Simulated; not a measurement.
**Density-of-states calculation of RbGdS₂ (part 1 of 2)**

The run: density-of-states calculation of RbGdS₂ (R-3m, 4 atoms in the cell). Method and program: DFT PBE, scalar-relativistic, plane waves, PAW, no spin polarisation.

It belongs to a series of runs on one base structure; here: no spin, no U: the state that is screened. Figures and captions count atoms from 1; the log counts them from 0 in places.

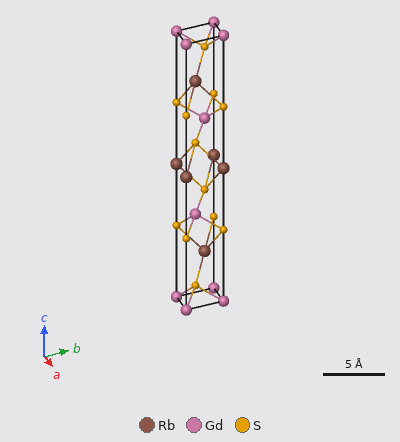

The input geometry (ball-and-stick view of the cell 3 times as large as that of the calculation, set on its symmetry axes, seen slightly off an axis). An atom can appear more than once, as a periodic image.

**The input**
```yaml
crystal:
  lattice:
    - [2.0560367961, 1.1870533977, 7.6256135716]
    - [-2.0560367961, 1.1870533977, 7.6256135716]
    - [0.0, -2.3741067955, 7.6256135716]
  atoms:
    - { symbol: Rb, position: [0.5, 0.5, 0.5] }
    - { symbol: Gd, position: [0.0, 0.0, 0.0] }
    - { symbol: S, position: [0.2685994805, 0.2685994805, 0.2685994805] }
    - { symbol: S, position: [0.7314005195, 0.7314005195, 0.7314005195] }
basis:
  ecutwfc: 420
  ecutrho_ratio: 4
kpoints:
  mp_grid: { grid: [4, 4, 4] }
hamiltonian:
  xc: pbe
scf:
  occupations: { method: gaussian, width: 0.05 }
  n_extra_bands: 21
output:
  forces: true
  stress: true
  eigenvalues: true
  populations: true
  hubbard: { sites: [{ species: Gd, l: f }] }
  dos: { projected: true, de: 0.02 }
  write_density: true
  write_potential: true
  elf: true
  volumetric_format: npy
```

Launch command:
```bash
dft run input.yaml --threads 4 --pin off --max-ram 6144MiB --backend cpu --events-out ev --progress --plain --runs-dir out
```

**Output**
```
basis.fft_grid_basis auto: the FFT boxes are laid along the combinations [[1, -1, 0], [0, 1, 0], [0, -1, 1]] of the cell's own vectors, 4.112, 7.987 and 4.112 Å long. The dense box has 30×54×30 points. Along the cell's own vectors, as sized, it would have 54×54×54, 3.24 times as many. Of the 12 symmetry operations that the crystal satisfies within crystal.symmetry.tolerance (time reversal apart; of a slab, those that keep its plane) the dense box along the cell's own vectors carries 12, and the one as laid loses 8 of those. basis.fft_grid_basis: typed keeps the cell's own vectors: state it where this run's energies or levels are differenced outside the engine with another run's, or held beside a run that keeps those vectors. Those combinations have planes normal to reciprocal vector 3, as the cell's own vectors have. Each planar average written beside output.write_density, output.write_potential has a row for each plane of the box: 30. The volumetric files lie along those combinations, not along the cell's own vectors: a cube or XSF file states them, and fields.json those of NumPy files.
Gd: projections on atomic orbitals take those of the free atom [Kr 4d10] 4f7 5s2 5p6 5d1 6s2, of charge +0.00 (hamiltonian.pseudopotentials.projection_atoms); the dataset's partial waves leave at most 2.5e-4 of an orbital's norm unspanned inside its sphere
scf.n_extra_bands = 21 over 20 filled bands (N_el = 39.0): the run solves 41 bands
Engine: dft, aarch64-unknown-linux-gnu
Pseudopotentials: kind: paw
Pseudopotential: Rb, paw, valence charge 9, recommended cutoff 420 eV (normal), Rb.paw
Pseudopotential: Gd, paw, valence charge 18, recommended cutoff 420 eV (normal), Gd.paw
Pseudopotential: S, paw, valence charge 6, recommended cutoff 420 eV (normal), S.paw
Functional definition: PBE
  parameter kappa = 0.804
  parameter beta = 0.06672455060314922
  exchange = pbe_x(kappa = kappa, mu = beta*pi^2/3)
  correlation = pbe_c(beta = beta)
Crystal: 4 atoms, lattice volume = 111.668 Å³
Basis set: ecut = 420 eV, 2197 PW (Γ), FFT grids on a1−a2, a2, −a2+a3, exchange–correlation on 60×108×60 points (8 copies of the dense FFT grid, shifted against one another)
Bands: 41, of which v1, the nominal top of the filled ones, is band 20 counted from 1 (19 counted from 0)
Symmetry: 12 space group operations
Space group: R-3m (ITA 166), of the structure as read, at distance tolerance 4.8e-5 Å
k-points: 13 of 64
Non-local potential: Rb, projectors of the file, l = 0: 3, l = 1: 2, l = 2: 2
Non-local potential: Gd, projectors of the file, l = 0: 3, l = 1: 2, l = 2: 2, l = 3: 3
Non-local potential: S, projectors of the file, l = 0: 2, l = 1: 2, l = 2: 2
PAW form: soft (Blöchl's): semilocal exchange-correlation on the pseudo side does not see the compensation charge
PAW one-centre angular grid: Rb, 110 points (default); XC on 64 Gauss nodes
PAW one-centre angular grid: Gd, 590 points (default); XC on 64 Gauss nodes
PAW one-centre angular grid: S, 110 points (default); XC on 64 Gauss nodes
Initial density: superposition of atomic densities (neutral atoms: chi_scale 0, normalization atom), corrected by the library's trained network
Initial wavefunctions: pseudopotential atomic-orbital guess
Functional: x = pbe(κ = 0.804, μ = 0.2195149727645171), c = pbe(β = 0.06672455060314922)
SCF iter   1: F=—  HF=-14403.115528 eV  |F-HF|=—  |Δ(HF+E_count)|=         —  Δρ=7.22e-3  dr2=4.51e-2  ethr=1.77e-3  ⟨swp⟩=5.9  Hψ=2597  notcnv=0  defer=79
preconditioner: auto → LDOS  [metal: Δε(μ)=0.006 eV  Ē_g=13.637 eV  σ=0.050 eV  W_gap=0.07  n_scr=28 (ndim 8)  ℏωp=20.8 eV  f_vac=0.043  D(μ)=72.41/eV (n_scr^D=2384)  β→1.0]
SCF iter   2: F=—  HF=-14403.199636 eV  |F-HF|=—  |Δ(HF+E_count)|=   8.41e-2  Δρ=4.91e-2  dr2=7.83e-1  ethr=1.16e-4  ⟨swp⟩=1.8  Hψ=660  notcnv=0  defer=156
SCF iter   3: F=—  HF=-14405.636040 eV  |F-HF|=—  |Δ(HF+E_count)|=    2.44e0  Δρ=1.28e-1  dr2=5.50e0  ethr=1.16e-4  ⟨swp⟩=3.0  Hψ=960  notcnv=0  defer=156  recentre
SCF iter   4: F=—  HF=-14403.362513 eV  |F-HF|=—  |Δ(HF+E_count)|=    2.27e0  Δρ=7.31e-2  dr2=1.73e0  ethr=1.16e-4  ⟨swp⟩=2.4  Hψ=973  notcnv=0  defer=206
SCF iter   5: F=—  HF=-14403.252304 eV  |F-HF|=—  |Δ(HF+E_count)|=   1.10e-1  Δρ=5.78e-2  dr2=1.08e0  ethr=1.16e-4  ⟨swp⟩=1.7  Hψ=335  notcnv=0  defer=206
SCF iter   6: F=—  HF=-14403.279376 eV  |F-HF|=—  |Δ(HF+E_count)|=   2.71e-2  Δρ=6.06e-2  dr2=1.19e0  ethr=1.16e-4  ⟨swp⟩=1.8  Hψ=348  notcnv=0  defer=206
SCF iter   7: F=—  HF=-14403.309316 eV  |F-HF|=—  |Δ(HF+E_count)|=   2.99e-2  Δρ=6.99e-2  dr2=1.58e0  ethr=1.16e-4  ⟨swp⟩=1.8  Hψ=336  notcnv=0  defer=206
SCF iter   8: F=—  HF=-14403.301595 eV  |F-HF|=—  |Δ(HF+E_count)|=   7.72e-3  Δρ=6.33e-2  dr2=1.29e0  ethr=1.16e-4  ⟨swp⟩=1.6  Hψ=339  notcnv=0  defer=206
SCF iter   9: F=—  HF=-14403.504270 eV  |F-HF|=—  |Δ(HF+E_count)|=   2.03e-1  Δρ=8.43e-2  dr2=2.29e0  ethr=1.16e-4  ⟨swp⟩=1.8  Hψ=348  notcnv=0  defer=206
SCF iter  10: F=—  HF=-14403.207683 eV  |F-HF|=—  |Δ(HF+E_count)|=   2.97e-1  Δρ=3.92e-2  dr2=4.92e-1  ethr=1.16e-4  ⟨swp⟩=2.8  Hψ=1046  notcnv=0  defer=154
SCF iter  11: F=—  HF=-14403.159426 eV  |F-HF|=—  |Δ(HF+E_count)|=   4.83e-2  Δρ=1.75e-2  dr2=9.72e-2  ethr=1.16e-4  ⟨swp⟩=1.8  Hψ=386  notcnv=0  defer=154
SCF iter  12: F=—  HF=-14403.175433 eV  |F-HF|=—  |Δ(HF+E_count)|=   1.60e-2  Δρ=2.06e-2  dr2=1.36e-1  ethr=1.16e-4  ⟨swp⟩=1.8  Hψ=394  notcnv=0  defer=154
SCF iter  13: F=—  HF=-14403.183666 eV  |F-HF|=—  |Δ(HF+E_count)|=   8.23e-3  Δρ=1.85e-2  dr2=1.05e-1  ethr=1.16e-4  ⟨swp⟩=1.8  Hψ=395  notcnv=0  defer=154
SCF iter  14: F=—  HF=-14403.181397 eV  |F-HF|=—  |Δ(HF+E_count)|=   2.27e-3  Δρ=7.24e-3  dr2=1.10e-2  ethr=1.16e-4  ⟨swp⟩=1.8  Hψ=453  notcnv=0  defer=154
SCF iter  15: F=—  HF=-14403.172683 eV  |F-HF|=—  |Δ(HF+E_count)|=   8.71e-3  Δρ=6.45e-3  dr2=7.02e-3  ethr=2.83e-5  ⟨swp⟩=1.0  Hψ=397  notcnv=0  defer=153
SCF iter  16: F=—  HF=-14403.176666 eV  |F-HF|=—  |Δ(HF+E_count)|=   3.98e-3  Δρ=4.22e-3  dr2=4.63e-3  ethr=1.80e-5  ⟨swp⟩=1.8  Hψ=430  notcnv=0  defer=153
SCF iter  17: F=—  HF=-14403.174637 eV  |F-HF|=—  |Δ(HF+E_count)|=   2.03e-3  Δρ=6.11e-3  dr2=1.23e-2  ethr=1.19e-5  ⟨swp⟩=1.8  Hψ=535  notcnv=0  defer=155
SCF iter  18: F=—  HF=-14403.171764 eV  |F-HF|=—  |Δ(HF+E_count)|=   2.87e-3  Δρ=3.84e-3  dr2=3.54e-3  ethr=1.19e-5  ⟨swp⟩=1.8  Hψ=386  notcnv=0  defer=155
SCF iter  19: F=—  HF=-14403.175823 eV  |F-HF|=—  |Δ(HF+E_count)|=   4.06e-3  Δρ=4.57e-3  dr2=5.01e-3  ethr=9.09e-6  ⟨swp⟩=2.5  Hψ=524  notcnv=0  defer=155
SCF iter  20: F=—  HF=-14403.172840 eV  |F-HF|=—  |Δ(HF+E_count)|=   2.98e-3  Δρ=4.19e-3  dr2=3.14e-3  ethr=9.09e-6  ⟨swp⟩=2.1  Hψ=462  notcnv=0  defer=155
SCF iter  21: F=—  HF=-14403.175791 eV  |F-HF|=—  |Δ(HF+E_count)|=   2.95e-3  Δρ=5.73e-3  dr2=9.00e-3  ethr=8.06e-6  ⟨swp⟩=2.4  Hψ=499  notcnv=0  defer=155
SCF iter  22: F=—  HF=-14403.171173 eV  |F-HF|=—  |Δ(HF+E_count)|=   4.62e-3  Δρ=5.99e-3  dr2=9.78e-3  ethr=8.06e-6  ⟨swp⟩=2.2  Hψ=490  notcnv=0  defer=155
SCF iter  23: F=—  HF=-14403.173387 eV  |F-HF|=—  |Δ(HF+E_count)|=   2.21e-3  Δρ=2.92e-3  dr2=1.66e-3  ethr=8.06e-6  ⟨swp⟩=1.0  Hψ=436  notcnv=0  defer=155
SCF iter  24: F=—  HF=-14403.176242 eV  |F-HF|=—  |Δ(HF+E_count)|=   2.86e-3  Δρ=3.37e-3  dr2=1.77e-3  ethr=4.24e-6  ⟨swp⟩=1.0  Hψ=375  notcnv=0  defer=155
SCF iter  25: F=—  HF=-14403.186291 eV  |F-HF|=—  |Δ(HF+E_count)|=   1.00e-2  Δρ=6.93e-3  dr2=7.51e-3  ethr=4.24e-6  ⟨swp⟩=1.0  Hψ=397  notcnv=0  defer=155  recentre
SCF iter  26: F=—  HF=-14403.186235 eV  |F-HF|=—  |Δ(HF+E_count)|=   5.70e-5  Δρ=6.89e-3  dr2=9.08e-3  ethr=4.24e-6  ⟨swp⟩=2.3  Hψ=476  notcnv=0  defer=155
SCF iter  27: F=—  HF=-14403.187008 eV  |F-HF|=—  |Δ(HF+E_count)|=   7.73e-4  Δρ=4.90e-3  dr2=6.31e-3  ethr=4.24e-6  ⟨swp⟩=1.6  Hψ=401  notcnv=0  defer=155
SCF iter  28: F=—  HF=-14403.199523 eV  |F-HF|=—  |Δ(HF+E_count)|=   1.25e-2  Δρ=5.35e-3  dr2=4.50e-3  ethr=4.24e-6  ⟨swp⟩=2.0  Hψ=541  notcnv=0  defer=155
SCF iter  29: F=—  HF=-14403.211865 eV  |F-HF|=—  |Δ(HF+E_count)|=   1.23e-2  Δρ=8.58e-3  dr2=1.37e-2  ethr=4.24e-6  ⟨swp⟩=2.0  Hψ=551  notcnv=0  defer=155  recentre
SCF iter  30: F=—  HF=-14403.194094 eV  |F-HF|=—  |Δ(HF+E_count)|=   1.78e-2  Δρ=6.66e-3  dr2=9.10e-3  ethr=4.24e-6  ⟨swp⟩=1.0  Hψ=453  notcnv=0  defer=155
SCF iter  31: F=—  HF=-14403.206954 eV  |F-HF|=—  |Δ(HF+E_count)|=   1.29e-2  Δρ=9.03e-3  dr2=1.41e-2  ethr=4.24e-6  ⟨swp⟩=2.0  Hψ=532  notcnv=0  defer=155
SCF iter  32: F=—  HF=-14403.201715 eV  |F-HF|=—  |Δ(HF+E_count)|=   5.24e-3  Δρ=8.82e-3  dr2=1.35e-2  ethr=4.24e-6  ⟨swp⟩=1.8  Hψ=461  notcnv=0  defer=155
SCF iter  33: F=—  HF=-14403.198332 eV  |F-HF|=—  |Δ(HF+E_count)|=   3.38e-3  Δρ=7.98e-3  dr2=1.20e-2  ethr=4.24e-6  ⟨swp⟩=1.0  Hψ=375  notcnv=0  defer=155
SCF iter  34: F=—  HF=-14403.197213 eV  |F-HF|=—  |Δ(HF+E_count)|=   1.12e-3  Δρ=5.24e-3  dr2=4.74e-3  ethr=4.24e-6  ⟨swp⟩=2.0  Hψ=548  notcnv=0  defer=155
SCF iter  35: F=—  HF=-14403.193660 eV  |F-HF|=—  |Δ(HF+E_count)|=   3.55e-3  Δρ=5.26e-3  dr2=6.16e-3  ethr=4.24e-6  ⟨swp⟩=2.0  Hψ=566  notcnv=0  defer=155
SCF iter  36: F=—  HF=-14403.190456 eV  |F-HF|=—  |Δ(HF+E_count)|=   3.20e-3  Δρ=1.68e-3  dr2=8.84e-4  ethr=4.24e-6  ⟨swp⟩=1.0  Hψ=375  notcnv=0  defer=155
SCF iter  37: F=—  HF=-14403.191112 eV  |F-HF|=—  |Δ(HF+E_count)|=   6.56e-4  Δρ=2.09e-3  dr2=7.13e-4  ethr=2.27e-6  ⟨swp⟩=1.0  Hψ=397  notcnv=0  defer=155
SCF iter  38: F=—  HF=-14403.191045 eV  |F-HF|=—  |Δ(HF+E_count)|=   6.72e-5  Δρ=1.47e-3  dr2=5.62e-4  ethr=1.83e-6  ⟨swp⟩=1.0  Hψ=375  notcnv=0  defer=155
SCF iter  39: F=—  HF=-14403.191461 eV  |F-HF|=—  |Δ(HF+E_count)|=   4.17e-4  Δρ=2.08e-3  dr2=7.78e-4  ethr=1.44e-6  ⟨swp⟩=2.4  Hψ=481  notcnv=0  defer=155
SCF iter  40: F=—  HF=-14403.191409 eV  |F-HF|=—  |Δ(HF+E_count)|=   5.24e-5  Δρ=1.92e-3  dr2=5.67e-4  ethr=1.44e-6  ⟨swp⟩=1.8  Hψ=486  notcnv=0  defer=155
SCF iter  41: F=—  HF=-14403.190964 eV  |F-HF|=—  |Δ(HF+E_count)|=   4.45e-4  Δρ=1.39e-3  dr2=3.60e-4  ethr=1.44e-6  ⟨swp⟩=1.6  Hψ=392  notcnv=0  defer=155
SCF iter  42: F=—  HF=-14403.190669 eV  |F-HF|=—  |Δ(HF+E_count)|=   2.94e-4  Δρ=4.56e-4  dr2=3.82e-5  ethr=9.24e-7  ⟨swp⟩=1.0  Hψ=397  notcnv=0  defer=155
SCF iter  43: F=—  HF=-14403.190643 eV  |F-HF|=—  |Δ(HF+E_count)|=   2.65e-5  Δρ=1.62e-4  dr2=1.14e-5  ethr=9.80e-8  ⟨swp⟩=1.0  Hψ=375  notcnv=0  defer=155
SCF iter  44: F=—  HF=-14403.190543 eV  |F-HF|=—  |Δ(HF+E_count)|=   1.00e-4  Δρ=6.96e-5  dr2=1.66e-6  ethr=2.93e-8  ⟨swp⟩=1.2  Hψ=378  notcnv=0  defer=155
SCF iter  45: F=—  HF=-14403.190543 eV  |F-HF|=—  |Δ(HF+E_count)|=   1.83e-8  Δρ=2.66e-5  dr2=2.31e-7  ethr=4.26e-9  ⟨swp⟩=1.0  Hψ=375  notcnv=0  defer=155
SCF iter  46: F=—  HF=-14403.190543 eV  |F-HF|=—  |Δ(HF+E_count)|=   1.25e-8  Δρ=3.24e-5  dr2=2.78e-7  ethr=5.93e-10  ⟨swp⟩=1.0  Hψ=375  notcnv=0  defer=155
SCF iter  47: F=—  HF=-14403.190543 eV  |F-HF|=—  |Δ(HF+E_count)|=   5.71e-7  Δρ=5.78e-5  dr2=7.34e-7  ethr=5.93e-10  ⟨swp⟩=1.0  Hψ=375  notcnv=0  defer=155  recentre
SCF iter  48: F=-14403.190543 eV  HF=-14403.190543 eV  |F-HF|=4.62e-9  |Δ(HF+E_count)|=   7.97e-7  Δρ=2.69e-6  dr2=2.99e-9  ethr=2.56e-10  ⟨swp⟩=14.5  Hψ=4180  notcnv=0
SCF 1 converged in 48 iterations: F = -14403.190543 eV  dr2 = 2.99e-9
  greatest PAW one-centre occupation: 0.991 electrons in one spin orbital (limit 2), on the Gd atom at site 1 (counted from 0), in its partial waves of l = 0
Following the negative reading down, search 1: the free energy F (with its fill's electron-count term) along its direction. At the converged state itself: F - F(close) = +0.000e0 eV
  point 1 (+, 4.0e-4 eV away): F - F(close) = -1.481e-4 eV
  point 2 (+, 1.6e-3 eV away): F - F(close) = -5.865e-4 eV
  point 3 (+, 6.4e-3 eV away): F - F(close) = -2.278e-3 eV
  point 4 (+, 2.6e-2 eV away): F - F(close) = -8.346e-3 eV
  point 5 (+, 1.0e-1 eV away): F - F(close) = -2.502e-2 eV
  point 6 (+, 4.1e-1 eV away): F - F(close) = -4.181e-2 eV
  point 7 (+, 1.6e0 eV away): F - F(close) = -3.094e-3 eV
  point 8 (-, 2.6e-2 eV away): F - F(close) = -9.470e-3 eV
  point 9 (-, 1.0e-1 eV away): F - F(close) = -3.344e-2 eV
  point 10 (-, 4.1e-1 eV away): F - F(close) = -7.223e-2 eV
  point 11 (-, 1.6e0 eV away): F - F(close) = +3.697e-2 eV
Initial density: handed on by an earlier stage of this run
Initial wavefunctions: those handed on with the density
```

Timing: a run of the PBE single point behind this (4 atoms in its input) took 7.1 s of wall time on 4 threads of Arm Neoverse V2, with a peak memory of 0.46 GiB. The host was shared with other jobs. The program was a development build.
